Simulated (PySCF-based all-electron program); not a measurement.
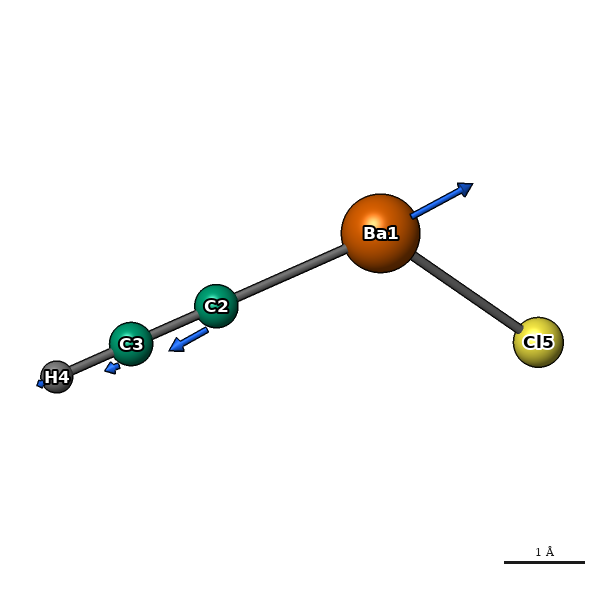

Arrows show the forces on the atoms, 0.4 Å of arrow for 1 eV/Å; forces under a tenth of the largest aren't drawn. Level of theory: PBE, all-electron, scalar-relativistic (Koelling-Harmon), large uncontracted Gaussian sets (PySCF-based all-electron program).

> On which atom is the force largest, and how large is it?

On Ba1: 2.31 eV/Å.

> Along which bond is the force strongest?

Ba1–C2, now 2.358 Å: the forces push its atoms apart, so a first step downhill lengthens it.

List the force components in the frame of the picture (x right, y up, z towards the viewer), in eV/Å.

```csv
atom,Fx,Fy,Fz
Ba1,1.97,1.06,−0.57
C2,−1.24,−0.69,0.35
C3,−0.48,−0.18,0.16
H4,−0.24,−0.10,0.08
Cl5,−0.01,−0.08,−0.02
```
